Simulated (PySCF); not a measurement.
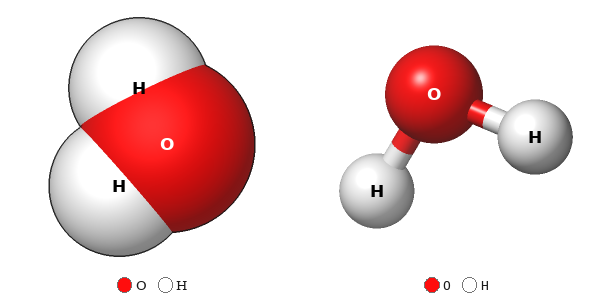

Source: calculation with PySCF.

The same structure drawn twice, from different directions.

What is the molecular formula?

H2O, 3 atoms: 2 hydrogen and 1 oxygen.

Count the bonded pairs by element.

2 O–H. Sticks follow a distance rule.

Give the symmetry (Schoenflies symbol).

C2v.

Run time: a run of the PBE0-D4/def2-TZVP relaxation behind this (3 atoms in its input) needed 2.9 s on 4 threads of Arm Neoverse V2. The host was shared with other jobs, which can slow a run.
